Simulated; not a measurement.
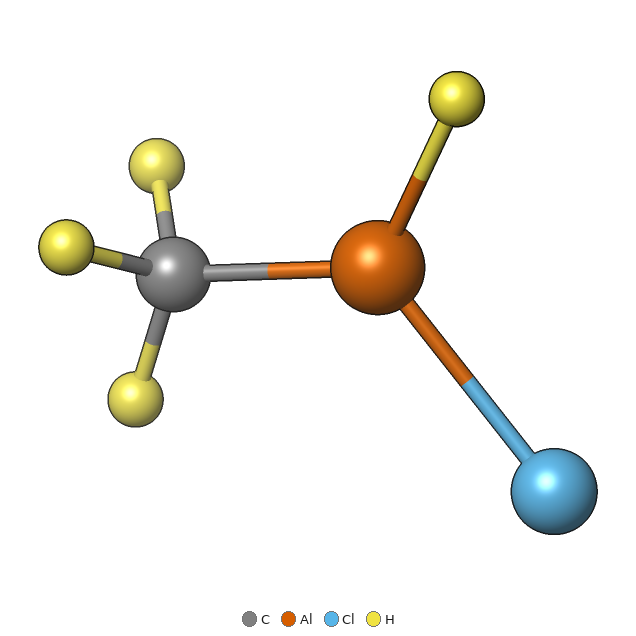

Figure made from data computed with an electronic-structure code.

The picture shows a molecular structure as a ball-and-stick model. Every bond is drawn as one stick, whatever its order.

Geometry: relaxed with PBE0-D4/def2-TZVP with one coordinate held away from its value at the minimum.

Describe the molecule.

Formula CH₄AlCl. As SMILES it reads `[CH3][AlH][Cl]`. Coordination: 1 C tetrahedral; 1 Al trigonal planar.

Timing: the run behind this (7 atoms in its input) took 17 s of wall time on 2 threads (processor not recorded). The program was a development build.
